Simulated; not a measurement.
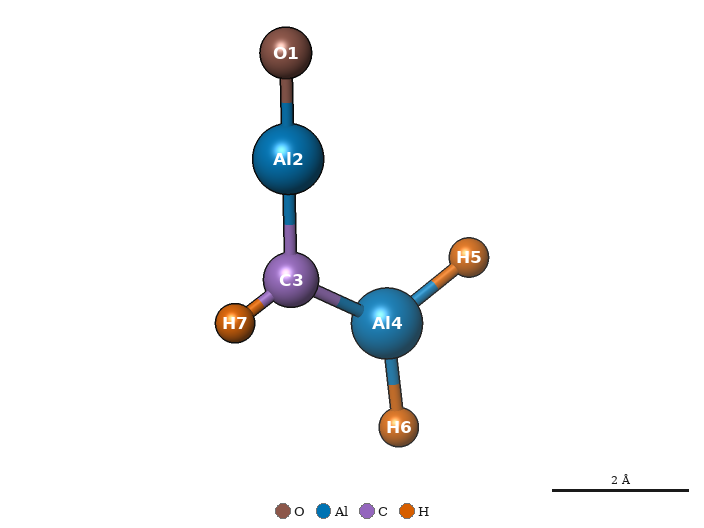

The species has charge −1 and is a spin singlet. Computed geometry: PBE0-D4/def2-TZVPD optimisation. No frequency run is at hand to confirm it as a minimum.

> What is the geometry at C3?

C3 has 3 neighbours (Al2 at 1.85, Al4 at 1.85, H7 at 1.09 Å); the arrangement is trigonal planar.

> What is the geometry at Al4?

Al4 has 3 neighbours (C3 at 1.85, H5 at 1.62, H6 at 1.62 Å); the arrangement is trigonal planar.

> How are the neighbours of atom 2 arranged?

Al2 has 2 neighbours (O1 at 1.62, C3 at 1.85 Å); the arrangement is linear.

A run of the PBE0-D4/def2-TZVPD calculation behind this (7 atoms in its input) took 35 s on 2 threads of Arm Neoverse V2. The host was shared with other jobs. The program was a development build.
